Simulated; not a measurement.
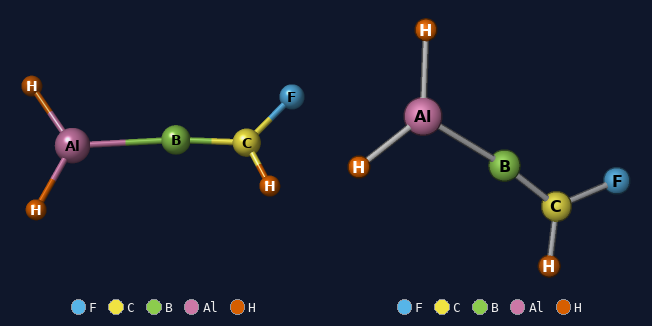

Simulated data, not a measurement (program: the program).

Two views of one molecule.

What does the picture show?

It has 7 atoms: 1 carbon, 3 hydrogen, 1 aluminium, 1 boron and 1 fluorine (CH3AlBF). The point group is Cs. All atoms lie on one plane. Coordination: 1 C trigonal planar; 1 B linear; 1 Al trigonal planar.

Time and hardware: the PBE0-D4/def2-TZVP run behind this (7 atoms in its input) took 15 s on 2 threads of Arm Neoverse V2. The host was shared, so the time is rough. The program was a development build.
